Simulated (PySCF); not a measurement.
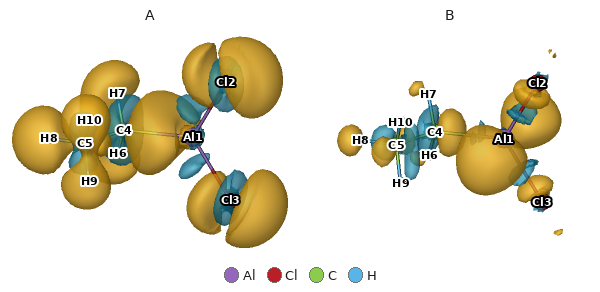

Figure. AlCl2Et (C2H5AlCl2). The two Fukui functions at ±0.01 e/Å³ (yellow positive, teal negative).

PySCF calculation, BP86/def2-SVPD, gas phase; geometry: GFN2-xTB. No frequency check shows the geometry to be a minimum. GFN2-xTB bond lengths at metals and heavier atoms can be off by up to 0.1 Å and shapes distorted, which carries into these values.

Input

```python
import numpy as np
from pyscf import gto, scf, dft
from pyscf.scf import atom_ks, atom_hf
from scipy.linalg import block_diag

def solve(mol, dm0=None, hcore=None):
    mf = (dft.UKS if mol.spin else dft.RKS)(mol, xc='bp86')
    mf.grids.level = 3
    mf = mf.density_fit(auxbasis='def2-universal-jkfit')
    mf.conv_tol, mf.max_cycle = 1e-8, 80
    if hcore is not None:
        mf.get_hcore = lambda *args: hcore
    mf.kernel(dm0)
    if not mf.converged:
        mf = mf.newton().run(mf.mo_coeff, mf.mo_occ, max_cycle=30)
    assert mf.converged, 'SCF not converged'
    return mf

mol = gto.M(atom='''
Al    -0.13592     0.00692    -0.17988
Cl    -1.01632    -1.81002     0.08224
Cl    -1.26218     1.67977     0.10241
C      1.80882     0.14198    -0.66860
C      2.76106     0.10099     0.54084
H      1.99481     1.07185    -1.21995
H      2.08493    -0.67738    -1.34399
H      3.79849     0.16904     0.21316
H      2.56325     0.92944     1.21851
H      2.64068    -0.82630     1.09807
''', basis='def2-svpd', charge=0, spin=0, verbose=4)
mf = solve(mol)
out = dict(e0=mf.e_tot, dm0=mf.make_rdm1(), c=mf.mo_coeff, occ=mf.mo_occ, eps=mf.mo_energy)
for name, dq, spin in [('cation', 1, 1), ('anion', -1, 1)]:
    ion = mol.copy().set(charge=mol.charge + dq, spin=spin).build()
    mi = solve(ion)
    if spin and dq > 0 and mol.nao < 130:
        c, _, stable, _ = mi.stability(return_status=True)
        if not stable:
            mi = solve(ion, mi.make_rdm1(c, mi.mo_occ))
    print(name, 'vertical energy change / eV', (mi.e_tot - mf.e_tot) * 27.211386)
    out.update({'e_' + name: mi.e_tot, 'dm_' + name: mi.make_rdm1(), 's2_' + name: mi.spin_square()[0], 'eps_' + name: mi.mo_energy, 'occ_' + name: mi.mo_occ})
# spherically averaged free atoms, for the promolecule
atm = atom_ks.get_atm_nrks(mol, xc='bp86')
pro = block_diag(*[(atm[a[0]][2] * atm[a[0]][3]) @ atm[a[0]][2].T for a in mol._atom])
np.savez('result.npz', pro=pro, **out)
```

Command:

```sh
OMP_NUM_THREADS=1 python input.py
```

The run took 61 s on 1 thread of Intel(R) Xeon(R) 6975P-C (Granite Rapids), on a shared host, peak memory 0.64 GiB.

Partitions, critical points and surface values were worked out afterwards from this run's density.

Which panel is f⁻ (electron removed) and which f⁺ (electron added)?

Answer. A is f⁻, B is f⁺. f⁻ (Hirshfeld-condensed) is largest on Cl3 (0.19), Cl2 (0.19) and C4 (0.14); the vertical ionisation energy is 9.92 eV (the stability of the cation's solution wasn't checked). f⁺ (Hirshfeld-condensed) is largest on Al1 (0.37); the vertical electron affinity is −0.25 eV (the stability of the anion's solution wasn't checked; negative: at this level and geometry the extra electron isn't bound, and the finite basis holds it).

What chemical potential and hardness follow from the two energies?

Answer. μ = −(I + A)/2 = −4.83 eV and η = I − A = 10.17 eV.
